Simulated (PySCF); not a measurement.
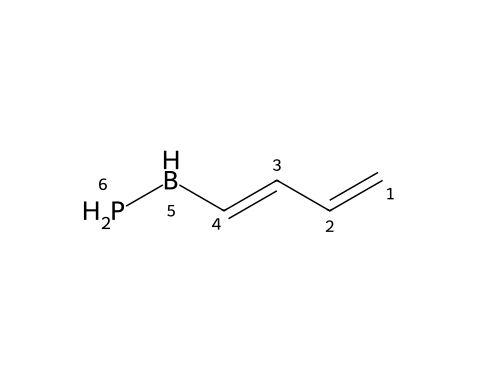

Skeletal drawing with numbered atoms; wedges and dashes mark any stereocentres. The configuration is that of a computed structure (PBE0-D3(BJ)/def2-SVP).

Q: What are the Cahn–Ingold–Prelog descriptors?

A: C3=C4: E.

Q: Give a SMILES with the stereochemistry.

A: C=C/C=C/BP

Cost: the PBE0-D3(BJ)/def2-SVP geometry optimisation behind this (14 atoms in its input) took 46 s on one thread of Arm Neoverse V1, with a peak memory of 0.49 GiB. The host was shared with other jobs, which can slow a run.
